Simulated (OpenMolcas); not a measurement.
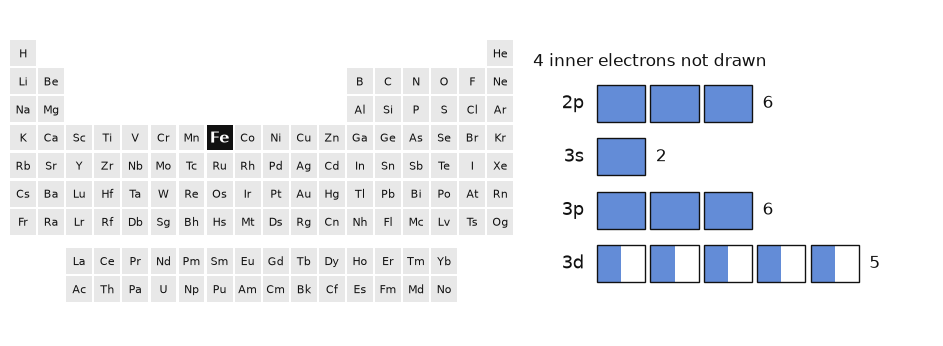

Left, the place of iron in the periodic table; right, the outer shells of the leading configuration of the lowest level: a box for each of the 2l + 1 orbitals, shaded by the share of the shell that is filled, with the electron count at the right.

Multiconfigurational calculation for Fe³⁺ complex (part 1 of 2)

Fe³⁺ with 6 ligands (OH; octahedron, 1.98 Å), neutralised by 6 outer point charges of +0.5 e, whose field is part of the energies. Computed at this level: state-averaged CASSCF, active space 5 electrons in the shell 3d, basis ANO-RCC-VTZP on the metal and ANO-RCC-VDZP on the ligands, DKH2 scalar Hamiltonian, spin-orbit coupling by RASSI with atomic mean-field integrals (OpenMolcas).

### Input file
```
&GATEWAY
Coord
13

Fe 0.0 0.0 0.0
O 1.980000 0.000000 0.000000
H 2.389940 0.879119 0.000000
O 0.000000 1.980000 0.000000
H 0.000000 2.389940 0.879119
O -1.980000 0.000000 0.000000
H -2.389940 -0.879119 0.000000
O 0.000000 -1.980000 0.000000
H 0.000000 -2.389940 -0.879119
O 0.000000 0.000000 1.980000
H 0.879119 0.000000 2.389940
O 0.000000 0.000000 -1.980000
H -0.879119 0.000000 -2.389940
Basis=Fe.ANO-RCC-VTZP,H.ANO-RCC-VDZP,O.ANO-RCC-VDZP
Group=XYZ
NoMove
AngMom=0.0 0.0 0.0
AMFI
RICD
XField
3 Angstrom 0
5.780000 0.000000 0.000000 0.500000
0.000000 5.780000 0.000000 0.500000
0.000000 0.000000 5.780000 0.500000
&SEWARD
&RASSCF
FileOrb=start.orb
Symmetry=1
Spin=6
nActEl=5 0 0
Inactive=18 21
Ras2=5 0
CIRoot=1 1 1
SDav=1
CIMx=300
Iter=150 100
PrWF=0.3
OrbListing=Nothing
MaxOrb=0
LevShft=1.0
>>> COPY $Project.JobIph JOB001
&RASSCF
FileOrb=start.orb
Symmetry=1
Spin=4
nActEl=5 0 0
Inactive=18 21
Ras2=5 0
CIRoot=24 24 1
SDav=24
CIMx=300
Iter=150 100
PrWF=0.3
OrbListing=Nothing
MaxOrb=0
LevShft=1.0
>>> COPY $Project.JobIph JOB002
&RASSCF
FileOrb=start.orb
Symmetry=1
Spin=2
nActEl=5 0 0
Inactive=18 21
Ras2=5 0
CIRoot=75 75 1
SDav=75
CIMx=300
Iter=150 100
PrWF=0.3
OrbListing=Nothing
MaxOrb=0
LevShft=1.0
>>> COPY $Project.JobIph JOB003
&RASSI
NrOfJobIphs=3 1 24 75
1
1 2 3 4 5 6 7 8 9 10 11 12 13 14 15 16 17 18 19 20 21 22 23 24
1 2 3 4 5 6 7 8 9 10 11 12 13 14 15 16 17 18 19 20 21 22 23 24 25 26 27
28 29 30 31 32 33 34 35 36 37 38 39 40 41 42 43 44 45 46 47 48 49 50 51
52 53 54 55 56 57 58 59 60 61 62 63 64 65 66 67 68 69 70 71 72 73 74 75
IphNames
JOB001
JOB002
JOB003
EJob
SpinOrbit
DIPRint=1.0
SOCoupling=1000.0
Subsets=2
Property=9
'ANGMOM' 1 'ANGMOM' 2 'ANGMOM' 3 'MLTPL  1' 1 'MLTPL  1' 2 'MLTPL  1' 3
'AMFI' 1 'AMFI' 2 'AMFI' 3
SOProperty=3
'ANGMOM' 1 'ANGMOM' 2 'ANGMOM' 3
```

The file start.orb holds starting orbitals from an earlier step. A driver script formed the levels outside the program, from RASSI's spin-orbit matrix and the active-space energies, averaged over the components of each term or state.

Hardware: 1 thread of Arm Neoverse V2, 24 GiB of memory available, shared host.

Run as:
```bash
OMP_NUM_THREADS=1 MOLCAS_MEM=2457 MOLCAS_PROJECT=a pymolcas a.inp > a.log  # once for each step of the input, in one work folder
```

### Log (extracts)
```
--- SEWARD ---
Basis set label: FE.ANO-RCC...6S5P3D2F1G.

      Electronic valence basis set:
      ------------------
      Associated Effective Charge  26.000000 au
      Associated Actual Charge     26.000000 au
      Nuclear Model: Point charge

      Shell  nPrim  nBasis  Cartesian Spherical Contaminant
         s      21       6        X
         p      15       5        X
         d      10       3                 X
         f       6       2                 X
         g       4       1                 X
                  Relativistic Douglas-Kroll-Hess integrals:
                    - DKH order of Hamiltonian: 2
                    - DKH order of Properties : 0
                  Atomic mean-field integrals
--- RASSCF ---
Wave function specifications:
      -----------------------------

      Number of closed shell electrons          78
      Number of electrons in active shells       5
      Max number of holes in RAS1 space          0
      Max nr of electrons in RAS3 space          0
      Number of inactive orbitals               39
      Number of active orbitals                  5
      Number of secondary orbitals             129
      Spin quantum number                      2.5
      State symmetry                             1
Orbital specifications:
      -----------------------

      Symmetry species                           1   2
                                                ag  au
      Frozen orbitals                            0   0
      Inactive orbitals                         18  21
      Active orbitals                            5   0
      RAS1 orbitals                              0   0
      RAS2 orbitals                              5   0
      RAS3 orbitals                              0   0
      Secondary orbitals                        64  65
      Deleted orbitals                           0   0
      Number of basis functions                 87  86
      Number of CSFs                             1
      Number of root(s) required                 1
      Iter CI   SX   CI       RASSCF       Energy    max ROT     max BLB   max BLB  Level Ln srch  Step   QN
          iter iter root      energy       change     param      element    value   shift minimum  type update
 Nr of preliminary CI iterations:   1
      Total energies have been shifted. Add                -1000.00 au
        1   1   15    1  -724.66564156    0.00E+00  -8.97E-02   23  29 1  3.02E-01*  1.18   0.00    SX    NO
        2   1   16    1  -724.96426334   -2.99E-01*  3.60E-02    4  32 2  1.18E-01*  0.86   0.00    SX    NO
        3   1   16    1  -725.01094558   -4.67E-02*  1.81E-02   10  49 1  2.69E-02*  0.85   0.00    SX    NO
        4   1   15    1  -725.01935566   -8.41E-03*  8.03E-03   13  24 1  1.68E-02*  0.88   0.00    SX    NO
        5   1   14    1  -725.02169102   -2.34E-03*  1.06E-02   13  24 1  1.10E-02*  0.89   2.42    LS   YES
        6   1   14    1  -725.02291641   -1.23E-03*  1.87E-03    4  32 2 -1.19E-02*  0.89   1.08    QN   YES
        7   1   13    1  -725.02321597   -3.00E-04*  2.57E-03   17  48 1  2.87E-03*  0.90   1.69    QN   YES
        8   1   13    1  -725.02340005   -1.84E-04* -1.29E-03    4  32 2  2.03E-03*  0.89   1.29    QN   YES
        9   1   12    1  -725.02344598   -4.59E-05* -9.54E-04   13  24 1 -1.96E-03*  0.89   1.75    LS   YES
       10   1   12    1  -725.02345626   -1.03E-05* -7.33E-04   13  24 1 -2.00E-03*  0.89   1.01    QN   YES
       11   1   11    1  -725.02347010   -1.38E-05* -6.31E-04   13  24 1 -1.17E-03*  0.89   1.86    LS   YES
       12   1   11    1  -725.02347388   -3.79E-06* -2.20E-04    4  32 2 -5.97E-04*  0.89   1.00    QN   YES
       13   1   10    1  -725.02347548   -1.59E-06* -3.29E-04   13  24 1 -3.10E-04*  0.89   2.50    LS   YES
       14   1   10    1  -725.02347638   -9.00E-07*  8.42E-05    4  42 2 -3.18E-04*  0.89   1.00    QN   YES
       15   1    9    1  -725.02347667   -2.91E-07*  9.62E-05   16  30 1  1.22E-04*  0.89   2.14    LS   YES
       16   1    9    1  -725.02347678   -1.16E-07* -5.80E-05    4  42 2  1.20E-04*  0.89   1.00    QN   YES
       17   1    8    1  -725.02347685   -6.41E-08* -6.09E-05   16  45 1  7.95E-05   0.89   2.05    LS   YES
       18   1    8    1  -725.02347687   -2.29E-08* -5.02E-05   16  45 1  6.60E-05   0.89   1.00    QN   YES
       19   1    8    1  -725.02347689   -2.21E-08* -6.83E-05   16  45 1  5.39E-05   0.89   2.36    LS   YES
       20   1    8    1  -725.02347690   -1.09E-08*  3.50E-05   16  45 1  3.75E-05   0.89   0.99    QN   YES
       21   1    7    1  -725.02347691   -8.80E-09   5.39E-05   16  45 1  2.70E-05   0.89   2.22    QN   YES
      Convergence after 21 iterations
       22   1    7    1  -725.02347692   -5.11E-09   5.39E-05   16  45 1  1.05E-05   0.89   2.22    QN   YES
      Natural orbitals and occupation numbers for root  1
      sym 1:   1.000000   1.000000   1.000000   1.000000   1.000000
::    RASSCF root number  1 Total energy:  -1725.02347692
--- RASSCF ---
Wave function specifications:
      -----------------------------

      Number of closed shell electrons          78
      Number of electrons in active shells       5
      Max number of holes in RAS1 space          0
      Max nr of electrons in RAS3 space          0
      Number of inactive orbitals               39
      Number of active orbitals                  5
      Number of secondary orbitals             129
      Spin quantum number                      1.5
      State symmetry                             1
Orbital specifications:
      -----------------------

      Symmetry species                           1   2
                                                ag  au
      Frozen orbitals                            0   0
      Inactive orbitals                         18  21
      Active orbitals                            5   0
      RAS1 orbitals                              0   0
      RAS2 orbitals                              5   0
      RAS3 orbitals                              0   0
      Secondary orbitals                        64  65
      Deleted orbitals                           0   0
      Number of basis functions                 87  86
      Number of CSFs                            24
      Number of root(s) required                24
      Iter CI   SX   CI       RASSCF       Energy    max ROT     max BLB   max BLB  Level Ln srch  Step   QN
          iter iter root      energy       change     param      element    value   shift minimum  type update
 Nr of preliminary CI iterations:   1
      Total energies have been shifted. Add                -1000.00 au
        1   1   12    0  -724.82075011    0.00E+00  -1.03E-02   20  26 1 -2.41E-02*  0.88   0.00    SX    NO
        2   1   12    0  -724.82332040   -2.57E-03*  6.43E-03    7  34 2 -8.60E-03*  0.87   0.00    SX    NO
        3   1   12    0  -724.82405137   -7.31E-04* -3.43E-03   20  26 1 -5.07E-03*  0.88   0.00    SX    NO
        4   1   12    0  -724.82428871   -2.37E-04* -2.31E-03   14  23 1 -2.75E-03*  0.88   0.00    SX    NO
        5   1   11    0  -724.82437289   -8.42E-05* -3.36E-03   14  23 1 -1.63E-03*  0.88   2.48    LS   YES
        6   1   11    0  -724.82441938   -4.65E-05* -2.69E-04    7  34 2  1.64E-03*  0.88   1.02    QN   YES
        7   1   10    0  -724.82442283   -3.45E-06* -1.16E-04   22  28 1  3.93E-04*  0.88   0.91    QN   YES
        8   1   10    0  -724.82442360   -7.64E-07* -1.04E-04   22  28 1  1.37E-04*  0.88   1.90    LS   YES
        9   1    9    0  -724.82442382   -2.21E-07* -3.41E-05   21  27 1 -1.09E-04*  0.88   1.00    QN   YES
       10   1    9    0  -724.82442392   -1.01E-07* -3.13E-05   13  30 1  6.31E-05   0.88   1.92    LS   YES
       11   1    9    0  -724.82442395   -2.99E-08*  2.96E-05    7  34 2 -1.05E-04*  0.88   1.00    QN   YES
       12   1    8    0  -724.82442398   -3.75E-08*  3.50E-05   13  30 1  4.65E-05   0.88   2.18    LS   YES
       13   1    7    0  -724.82442400   -1.59E-08*  1.07E-05    7  34 2  3.94E-05   0.88   1.02    QN   YES
       14   1    7    0  -724.82442401   -5.56E-09   1.36E-05    7  34 2  1.87E-05   0.88   2.18    QN   YES
      Convergence after 14 iterations
       15   1    7    0  -724.82442401   -2.89E-09   1.36E-05   10  30 1  6.06E-06   0.88   2.18    QN   YES
      Natural orbitals and occupation numbers for root  1
      sym 1:   0.765671   1.712095   0.275296   1.234336   1.012602
      Natural orbitals and occupation numbers for root  2
      sym 1:   1.714594   1.239875   0.759683   1.004390   0.281458
      Natural orbitals and occupation numbers for root  3
      sym 1:   1.477888   1.477888   0.522112   1.000000   0.522112
::    RASSCF root number  1 Total energy:  -1724.90955697
::    RASSCF root number  2 Total energy:  -1724.90955697
::    RASSCF root number  3 Total energy:  -1724.90901000
::    RASSCF root number  4 Total energy:  -1724.88277432
::    RASSCF root number  5 Total energy:  -1724.88158549
::    RASSCF root number  6 Total energy:  -1724.88158549
::    RASSCF root number  7 Total energy:  -1724.86791526
::    RASSCF root number  8 Total energy:  -1724.86635700
::    RASSCF root number  9 Total energy:  -1724.86635700
::    RASSCF root number 10 Total energy:  -1724.84067081
::    RASSCF root number 11 Total energy:  -1724.84067081
::    RASSCF root number 12 Total energy:  -1724.83951417
::    RASSCF root number 13 Total energy:  -1724.82960583
::    RASSCF root number 14 Total energy:  -1724.82960583
::    RASSCF root number 15 Total energy:  -1724.80676563
::    RASSCF root number 16 Total energy:  -1724.80412560
::    RASSCF root number 17 Total energy:  -1724.80412560
::    RASSCF root number 18 Total energy:  -1724.76768882
::    RASSCF root number 19 Total energy:  -1724.75157979
::    RASSCF root number 20 Total energy:  -1724.75157979
::    RASSCF root number 21 Total energy:  -1724.74985548
::    RASSCF root number 22 Total energy:  -1724.73191001
::    RASSCF root number 23 Total energy:  -1724.73191001
::    RASSCF root number 24 Total energy:  -1724.73186953
--- RASSCF ---
Wave function specifications:
      -----------------------------

      Number of closed shell electrons          78
      Number of electrons in active shells       5
      Max number of holes in RAS1 space          0
      Max nr of electrons in RAS3 space          0
      Number of inactive orbitals               39
      Number of active orbitals                  5
      Number of secondary orbitals             129
      Spin quantum number                      0.5
      State symmetry                             1
Orbital specifications:
      -----------------------

      Symmetry species                           1   2
                                                ag  au
      Frozen orbitals                            0   0
      Inactive orbitals                         18  21
      Active orbitals                            5   0
      RAS1 orbitals                              0   0
      RAS2 orbitals                              5   0
      RAS3 orbitals                              0   0
      Secondary orbitals                        64  65
      Deleted orbitals                           0   0
      Number of basis functions                 87  86
      Number of CSFs                            75
      Number of root(s) required                75
      Iter CI   SX   CI       RASSCF       Energy    max ROT     max BLB   max BLB  Level Ln srch  Step   QN
          iter iter root      energy       change     param      element    value   shift minimum  type update
 Nr of preliminary CI iterations:   1
      Total energies have been shifted. Add                -1000.00 au
        1   1   12    0  -724.70734300    0.00E+00  -5.98E-03   20  26 1 -1.38E-02*  0.86   0.00    SX    NO
        2   1   12    0  -724.70837970   -1.04E-03* -4.60E-03   14  21 1  5.35E-03*  0.86   0.00    SX    NO
        3   1   12    0  -724.70870995   -3.30E-04*  2.51E-03   20  26 1 -3.34E-03*  0.86   0.00    SX    NO
        4   1   11    0  -724.70882787   -1.18E-04* -1.73E-03   14  21 1  2.02E-03*  0.86   0.00    SX    NO
        5   1   11    0  -724.70887287   -4.50E-05* -2.55E-03   14  21 1  1.21E-03*  0.86   2.50    LS   YES
        6   1   11    0  -724.70890038   -2.75E-05* -2.86E-04    7  34 2  1.14E-03*  0.87   1.09    QN   YES
        7   1   10    0  -724.70890242   -2.04E-06* -7.87E-05   20  26 1  2.92E-04*  0.87   0.90    QN   YES
        8   1    9    0  -724.70890287   -4.47E-07* -6.48E-05   10  24 1 -1.02E-04*  0.87   1.82    LS   YES
        9   1    9    0  -724.70890298   -1.14E-07* -6.04E-05    7  34 2  1.26E-04*  0.87   1.00    QN   YES
       10   1    9    0  -724.70890307   -8.94E-08* -4.12E-05   13  30 1  4.83E-05   0.87   1.68    LS   YES
       11   1    8    0  -724.70890309   -1.76E-08*  2.16E-05    7  34 2 -6.62E-05   0.87   1.00    QN   YES
       12   1    8    0  -724.70890311   -2.32E-08*  3.25E-05   13  30 1  4.13E-05   0.87   2.50    LS   YES
       13   1    7    0  -724.70890313   -1.43E-08*  1.08E-05    7  34 2  1.76E-05   0.87   1.08    QN   YES
       14   1    7    0  -724.70890313   -3.58E-09   1.19E-05    7  34 2  1.18E-05   0.87   2.13    QN   YES
      Convergence after 14 iterations
       15   1    7    0  -724.70890313   -2.05E-09   1.19E-05   10  30 1  5.68E-06   0.87   2.13    QN   YES
      Natural orbitals and occupation numbers for root  1
      sym 1:   1.931103   0.081865   1.922473   0.046940   1.017619
      Natural orbitals and occupation numbers for root  2
      sym 1:   1.935502   0.058284   1.018336   0.070058   1.917819
      Natural orbitals and occupation numbers for root  3
      sym 1:   1.938424   1.001339   0.060907   0.060907   1.938424
::    RASSCF root number  1 Total energy:  -1724.87610726
::    RASSCF root number  2 Total energy:  -1724.87610726
::    RASSCF root number  3 Total energy:  -1724.87440793
::    RASSCF root number  4 Total energy:  -1724.83804918
::    RASSCF root number  5 Total energy:  -1724.83804918
::    RASSCF root number  6 Total energy:  -1724.83781962
::    RASSCF root number  7 Total energy:  -1724.83673053
::    RASSCF root number  8 Total energy:  -1724.82850522
::    RASSCF root number  9 Total energy:  -1724.82724437
::    RASSCF root number 10 Total energy:  -1724.82724437
::    RASSCF root number 11 Total energy:  -1724.81764816
::    RASSCF root number 12 Total energy:  -1724.81764816
::    RASSCF root number 13 Total energy:  -1724.80315883
::    RASSCF root number 14 Total energy:  -1724.79076133
::    RASSCF root number 15 Total energy:  -1724.79076133
::    RASSCF root number 16 Total energy:  -1724.78910848
::    RASSCF root number 17 Total energy:  -1724.78910848
::    RASSCF root number 18 Total energy:  -1724.78893840
::    RASSCF root number 19 Total energy:  -1724.78850867
::    RASSCF root number 20 Total energy:  -1724.78684236
::    RASSCF root number 21 Total energy:  -1724.78684236
::    RASSCF root number 22 Total energy:  -1724.77116600
::    RASSCF root number 23 Total energy:  -1724.77009893
::    RASSCF root number 24 Total energy:  -1724.77009893
::    RASSCF root number 25 Total energy:  -1724.75622571
::    RASSCF root number 26 Total energy:  -1724.75484738
::    RASSCF root number 27 Total energy:  -1724.75484738
::    RASSCF root number 28 Total energy:  -1724.75467722
::    RASSCF root number 29 Total energy:  -1724.75270990
::    RASSCF root number 30 Total energy:  -1724.75270990
```

(Continued in part 2.) Outcome of the run: converged.

Timing: the OpenMolcas run behind this (13 atoms in its input) took 66 s on one thread of Arm Neoverse V2. The machine was shared, so the time is rough.
